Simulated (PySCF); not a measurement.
**OH (SMILES [OH]) at U-wB97X/aug-cc-pVTZ**

What is the vertical electron affinity of OH at U-wB97X/aug-cc-pVTZ? Input form: a Python script.

Program for the calculation: PySCF 2.14.0.

2 further runs of the same task are left out: 2 set aside as unsound or not needed. Runs told in other sessions of the task aren't counted.

## 1. The molecule

OH: 2 atoms, total charge 0, spin state doublet. As SMILES, `[OH]`. The coordinates come from a GFN2-xTB relaxation.

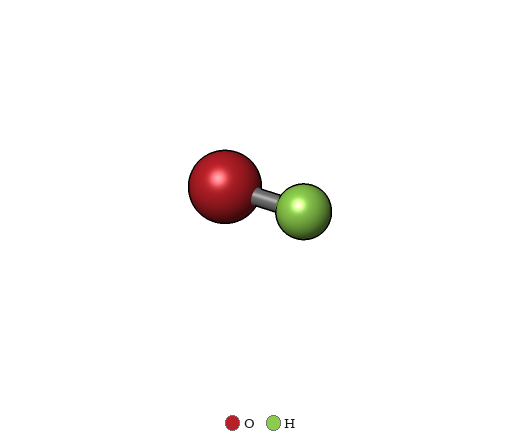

Viewed from a chosen angle; oxygen red, hydrogen green.

## 2. The energy at U-wB97X/aug-cc-pVTZ

The input, run.py:

```python
from pyscf import gto, dft

molecule = gto.M(
    atom='''
O      0.778133    -0.249123     0.401435
H     -0.778133     0.249123    -0.401435
''',
    verbose=3,
    spin=1,
    basis='aug-cc-pvtz',
    unit='bohr',
    max_memory=1860,
)

calc0 = dft.UKS(molecule, xc='wb97x')
calc0.grids.level = 5
calc0.conv_tol = 1e-10
calc0.kernel()
if not calc0.converged:
    calc0 = calc0.newton().run(calc0.mo_coeff, calc0.mo_occ)

energy = calc0.e_tot
print('Final energy', energy)
```

Launch:

```
$ OMP_NUM_THREADS=1 python run.py
```

Log:

```text
WARN: HOMO -0.42536040236018 >= LUMO -0.425360402360181

converged SCF energy = -75.7445465245091  <S^2> = 0.75295557  2S+1 = 2.0029534
Final energy -75.74454652450913
```

It took 6.3 s on 1 thread of Arm Neoverse V1, shared host; peak memory 0.32 GiB.

## 3. The singlet anion

The input, calc.py:

```python
from pyscf import gto, dft

mol = gto.M(
    atom='''
O    0.411770  -0.131830   0.212430
H   -0.411770   0.131830  -0.212430
''',
    verbose=3,
    basis='aug-cc-pvtz',
    charge=-1,
    max_memory=1860,
)

mf = dft.RKS(mol, xc='wb97x')
mf.grids.level = 5
mf.conv_tol = 1e-10
mf.kernel()
if not mf.converged:
    mf = mf.newton().run(mf.mo_coeff, mf.mo_occ)

etot = mf.e_tot
print(f'total energy: {etot:.8f} hartree')
```

Launch:

```
$ OMP_NUM_THREADS=1 python calc.py
```

Log:

```text
converged SCF energy = -75.808302790497
total energy: -75.80830279 hartree
```

It took 4.8 s on 1 thread of Arm Neoverse V1, shared host; peak memory 0.31 GiB.

## 4. Results

Level: U-wB97X/aug-cc-pVTZ.

| quantity | value |
| --- | --- |
| doublet OH: total energy | -75.74455 Eh |
| doublet OH: dipole moment | 1.66 D |
| doublet OH: HOMO energy (highest over α and β) | -11.86 eV |
| doublet OH: LUMO energy (lowest over α and β) | -1.95 eV |
| doublet OH: ⟨S²⟩ | 0.753 |
| singlet anion: total energy | -75.80830 Eh |
| singlet anion: HOMO energy | -1.78 eV |
| singlet anion: LUMO energy | 5.05 eV |
| singlet anion: HOMO–LUMO gap (to an unbound level, set by the basis) | 6.83 eV |
| vertical electron affinity (to the singlet anion) | 1.735 eV |

**Reading.** At fixed nuclei the extra electron is bound by 1.73 eV (167 kJ/mol).
